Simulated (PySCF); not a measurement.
## Electronic structure of C₄H₁₀ClGeN in real space

The calculation's input:

```
{"job": {"kind": "uv", "xc": "wB97X-D", "basis": "def2-SVPD", "nstates": 8, "ntriplets": 3}, "charge": 0, "multiplicity": 1}
C     -1.470254    -0.199682     1.687277
C     -1.111467    -0.019612     0.424158
C     -1.468241    -0.988021    -0.662013
C     -0.298787     1.153562    -0.008173
Ge     1.686203     0.790317     0.120613
N      2.350206    -0.691646    -0.701217
Cl     2.716942     2.380199    -0.804423
H     -2.044531    -1.054692     2.000753
H     -1.206495     0.508966     2.454731
H     -1.934151    -1.882111    -0.256310
H     -0.574176    -1.273270    -1.218462
H     -2.159935    -0.524385    -1.365786
H     -0.499290     2.017644     0.623405
H     -0.525910     1.427124    -1.039473
H      2.149616     0.650592     1.560090
H      2.019664    -1.587084    -0.374289
H      2.363609    -0.695870    -1.711280
```

Command:

```sh
OMP_NUM_THREADS=1 python probes_run.py task.json out
```

Geometry: GFN2-xTB.

These are results of PySCF 2.14.0, wB97X-D/def2-SVPD, SCF density, gas phase, not measurements.

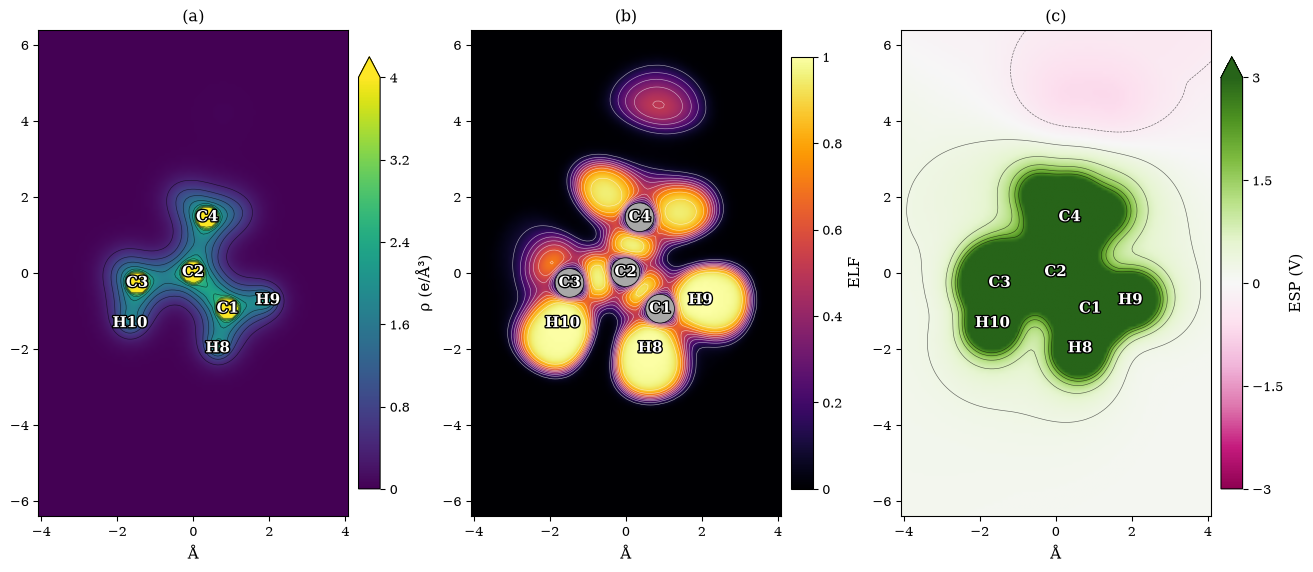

Figure 1. (a) electron density; (b) ELF; (c) molecular electrostatic potential on the plane of atoms C1, C2 and C4. Grey discs cover the atomic cores in the ELF map.

**What does the map show?**

The section cuts through C and H sites.
C–C (1.33 Å): the density is about 2.3 e/Å³ at the midpoint; the ELF peaks at about 0.95 between the atoms; a multiple bond.
C–C (1.49 Å): the density is about 1.7 e/Å³ at the midpoint; the ELF peaks at about 0.95 between the atoms (a covalent bond).
C–H (1.08 Å): the density is about 2 e/Å³ at the midpoint; the ELF climbs to about 1 towards the hydrogen, as it does in any bond to H (an ordinary covalent bond to hydrogen).
In this plane, outside the dense part of the molecule, the potential is most negative (−0.7 V) near Cl7, which lies off the plane.

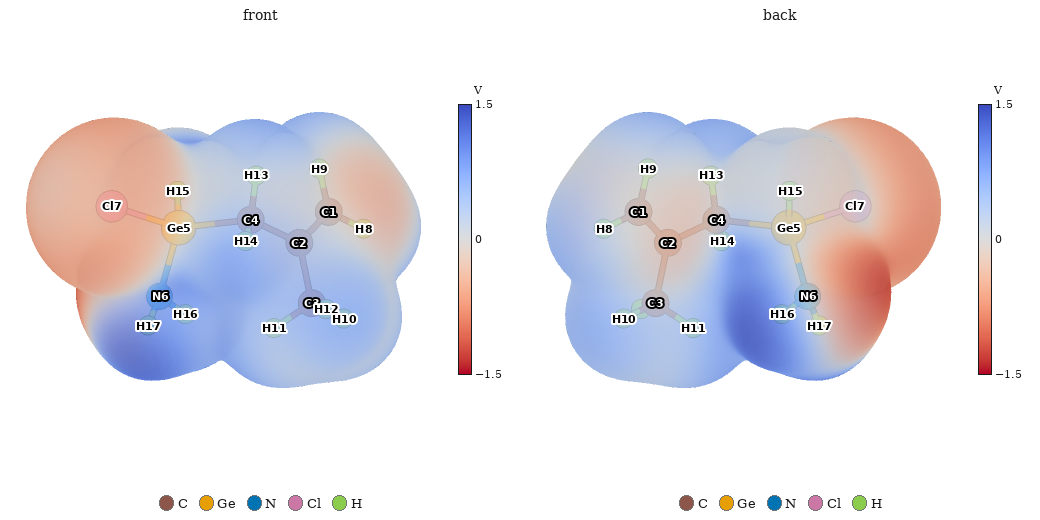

Figure 2. The electrostatic potential painted on the density surface at 0.001 e/bohr³, seen from the front and from behind; the colour scale runs from red (negative) to blue (positive).

**Describe the electrostatic potential map.**

The most negative region (about −1.2 V) lies over N6, the most positive (about +1.4 V) over H16. N6 is a likely acceptor of a hydrogen bond.

Run time: the TDDFT wB97X-D/def2-SVPD run behind this (17 atoms in its input) took 88 s of wall time on one thread of Arm Neoverse V2, with a peak memory of 1.1 GiB. The host was shared, so the time is rough.
